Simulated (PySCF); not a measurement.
Atomic calculation for Ga⁺

Ga⁺, configuration 1s2 2s2 2p6 3s2 3p6 3d10 4s1 5s1, multiplicity 3. Computed at this level: unrestricted PBE0, aug-cc-pVTZ-PP with ECP10, scalar-relativistic core potential (PySCF).

Input file:
```python
from pyscf import gto, scf, dft, mp, cc
mol = gto.M(atom="Ga 0 0 0", charge=1, spin=2, symmetry="D2h",
            basis="aug-cc-pVTZ-PP",
            ecp="aug-cc-pVTZ-PP")
mf = dft.UKS(mol, xc="PBE0")
mf.irrep_nelec = {'Ag': (5, 3), 'B1g': (1, 1), 'B2g': (1, 1), 'B3g': (1, 1), 'B1u': (1, 1), 'B2u': (1, 1), 'B3u': (1, 1)}
mf.kernel()
```

The script is an equivalent of what the driver set up; the driver started from orbitals of its own, so the log can be shorter than this script's would be, and it computed the properties (radii, ⟨L²⟩, response) afterwards. It held the occupations shell by shell, which the script's counts by irreducible representation don't always enforce.

Hardware: 1 CPU thread, shared host.

The program's output (extracts):
```
damping factor = 0
level_shift factor = 0
DIIS = <class 'pyscf.scf.diis.CDIIS'>
diis_start_cycle = 1
diis_space = 10
diis_damp = 0
SCF conv_tol = 1e-09
SCF conv_tol_grad = None
number electrons alpha = 11  beta = 9
XC functionals = PBE0
    C. Adamo and V. Barone.,  J. Chem. Phys. 110, 6158 (1999)
    M. Ernzerhof and G. E. Scuseria.,  J. Chem. Phys. 110, 5029 (1999)
cycle= 1 E= -258.735782330574  delta_E= -0.00335  |g|= 0.0758  |ddm|= 0.59
cycle= 2 E= -258.736434973012  delta_E= -0.000653  |g|= 0.0578  |ddm|= 0.253
cycle= 3 E= -258.737324348711  delta_E= -0.000889  |g|= 0.000335  |ddm|= 0.0924
cycle= 4 E= -258.737324865376  delta_E= -5.17e-07  |g|= 2.12e-05  |ddm|= 0.0217
cycle= 5 E= -258.737324867585  delta_E= -2.21e-09  |g|= 1.84e-06  |ddm|= 0.00144
cycle= 6 E= -258.737324867594  delta_E= -9.21e-12  |g|= 2.03e-08  |ddm|= 8.74e-05
converged SCF energy = -258.737324867594  <S^2> = 2.0004555  2S+1 = 3.0003037
```

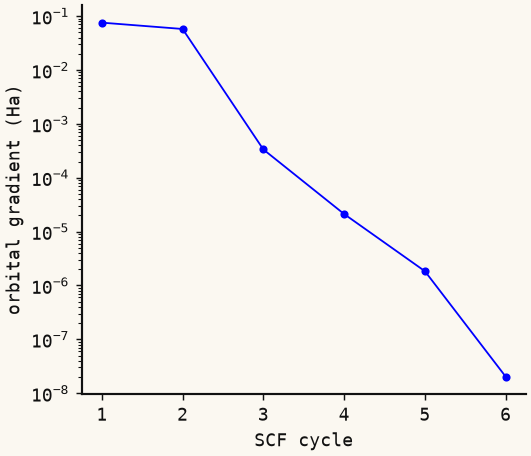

Fig. 1: Convergence: orbital gradient against the SCF cycle. The residual falls at every step. It goes from 0.076 to 2.0×10⁻⁸ in 6 steps.

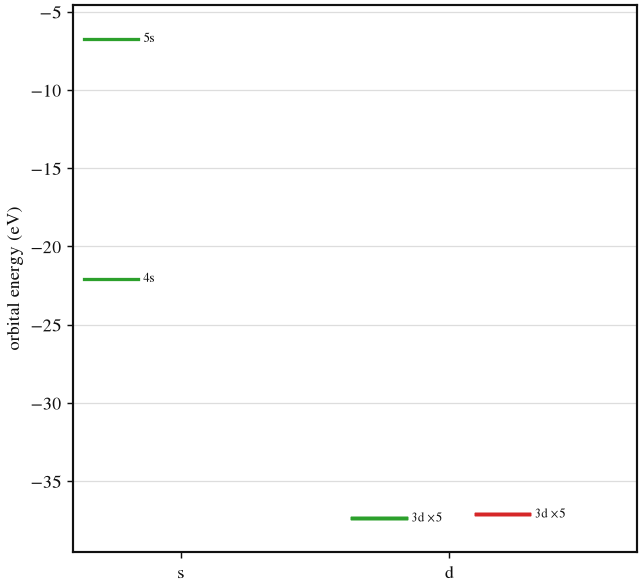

Fig. 2: Orbital energies of the mean field, from the top down to −37.4 eV, by angular momentum, α spin at the left of each column and β at the right; ×n counts the orbitals under one label. Empty levels that the record names by l alone aren't drawn. The highest filled orbital is 5s α at −6.73 eV, the lowest empty one s β at −18.1 eV.

Results in brief:

- outcome: converged
- total energy (valence electrons, under a core potential): −258.737325 hartree
- ⟨S²⟩: 2.000
- SCF iterations: 6
- CPU time: 1.2 s (integrals apart)

Remarks:

The driver held the occupations shell by shell, and empty p levels lie below the filled 5s. This is not the ground configuration of the species.
